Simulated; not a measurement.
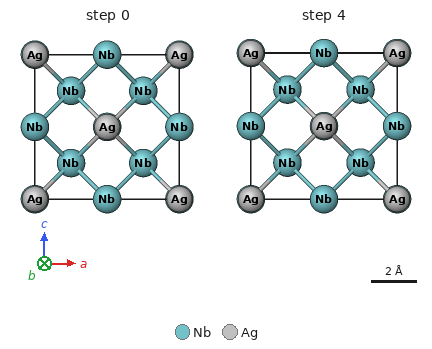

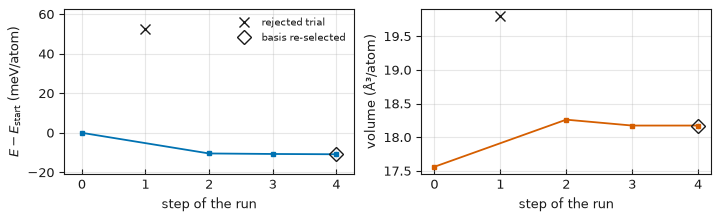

First and last geometry of a relaxation of solid Nb3Ag (a generated structure, set up in Fm-3m) (coarse preliminary run), with the history of the run. Style: ball-and-stick. Shown: the conventional cell (4 times the calculation's cell), along the b axis. Lengths and directions refer to the drawn axes.

Method: DFT PBE, scalar-relativistic, plane waves, PAW.

The input:
```yaml
crystal:
  lattice:
    - [0.0, 3.27484505, 3.27484505]
    - [3.27484505, 0.0, 3.27484505]
    - [3.27484505, 3.27484505, 0.0]
  atoms:
    - { symbol: Nb, position: [0.75, 0.75, 0.75] }
    - { symbol: Nb, position: [0.5, 0.5, 0.5] }
    - { symbol: Nb, position: [0.25, 0.25, 0.25] }
    - { symbol: Ag, position: [0.0, 0.0, 0.0] }
basis:
  ecutwfc: 420
kpoints:
  mp_grid: { grid: [4, 4, 4] }
hamiltonian:
  xc: pbe
scf:
  occupations: { method: gaussian, width: 0.1 }
  lower_state_search: "off"
output:
  forces: true
  stress: true
  eigenvalues: true
relax:
  adjacent_minimum: "off"
  f_tol: 0.04
  max_steps: 70
  cell: { stress_tol: 0.4 }
```

Command:
```bash
dft run input.yaml --threads 1 --pin off --max-ram 2048MiB --backend cpu --events-out ev --progress --plain --runs-dir out
```

### What do the curves and the structures tell?

It converged. After 2 accepted moves (4 points after the start) the energy has fallen by 10.8 meV per atom. All forces vanish by symmetry, so only the cell relaxes. The pressure goes from 5.89 to −0.05 GPa. The line search rejected the trial step at point 1 of the run, counted from 0. The SCF was repeated once at an unchanged geometry on a basis and grid sized afresh for the cell, which shifted the energy by 0.1 meV per atom at most. The atoms keep their places relative to the cell (all moves are under 0.005 Å). The volume changes by +3.5 %, with a = b = c 6.550 → 6.625 Å (+1.2 %). Among the contacts that change: Nb1–Nb3 3.275 → 3.313 Å, Nb1–Nb2 2.836 → 2.869 Å, Nb1–Ag4 2.836 → 2.869 Å. The space group stays Fm-3m (No. 225). The run took 12 s on 1 thread of Arm Neoverse N1 (shared host), peak memory 0.33 GiB.
